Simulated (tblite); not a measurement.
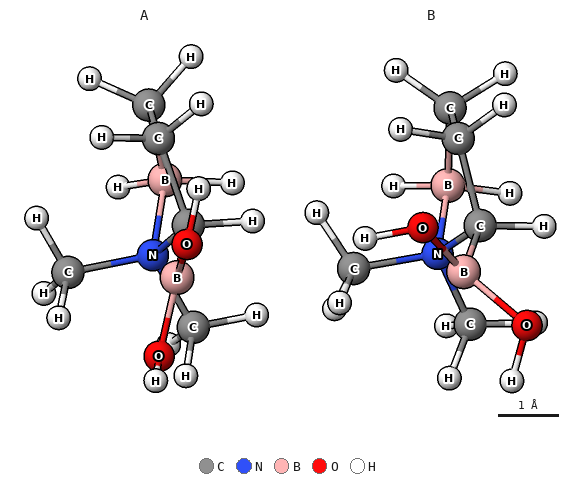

Two geometries of C5H15B2NO2, drawn at one scale. One is the start of a relaxation, the other its converged end. The picture is a ball-and-stick view, seen from a free direction.

Method: GFN2-xTB geometry optimisation, gas phase in tblite 0.8.0. 

Question: Which of the two is the end point?

Answer: Structure A is the relaxed one. Over 201 geometry steps the energy falls by 2.391 eV. An H atom moves most after the best rigid fit: 2.20 Å. By element the largest moves are H 2.20 Å, O 1.53 Å, C 0.24 Å, B 0.17 Å, N 0.11 Å. Among the contacts that change: B–O 1.469 → 1.352 Å, B–N 1.541 → 1.646 Å, B–C 1.582 → 1.636 Å, C–N 1.428 → 1.480 Å. Bond angles that change, for instance: B–O–H 110.8° → 117.1°, C–B–O 116.4° → 121.9°, H–C–H 111.4° → 106.0°.

Timing: the GFN2-xTB geometry optimisation behind this (25 atoms in its input) took 1.9 s on one thread of Arm Neoverse V1, with a peak memory of 0.18 GiB. The host was shared with other jobs.
